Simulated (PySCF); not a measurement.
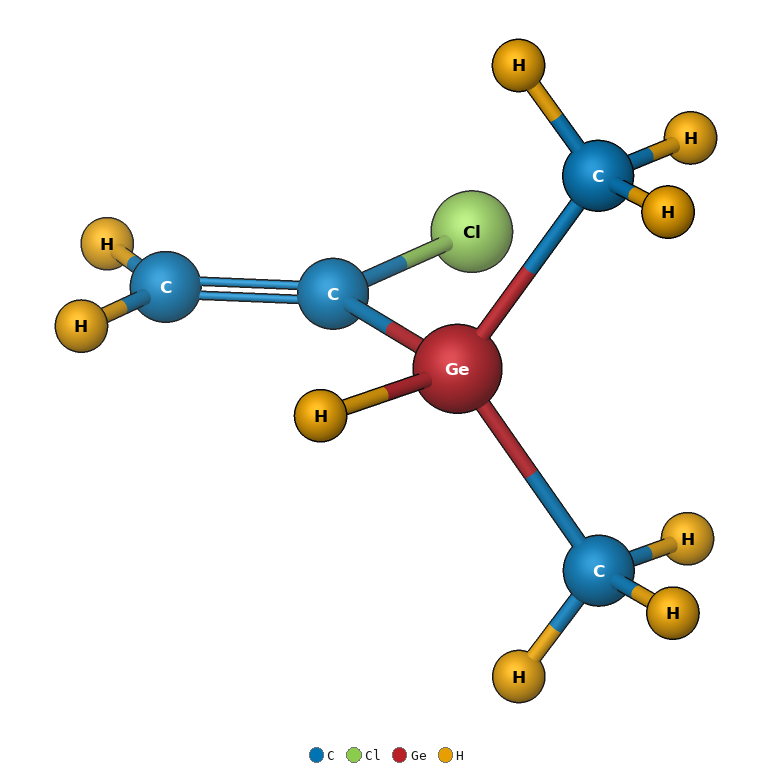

The computed structure is the end point of a GFN2-xTB optimisation. No frequency run is at hand to confirm it as a minimum. Method: B3LYP/pcJ-1 (pcSseg-1 on Ge), gas phase (PySCF 2.14.0).

Estimate the dipole moment.

1.28 D.

The geometry is semi-empirical. Around Ge such bond lengths and angles can be off by a tenth of an ångström or more and by several degrees, and values that hang on the shape move with them.

Cost: the PySCF run behind this (15 atoms in its input) took 2.3 min (wall time) on one thread of Arm Neoverse N1, with a peak memory of 1.1 GiB. The host was shared with other jobs.
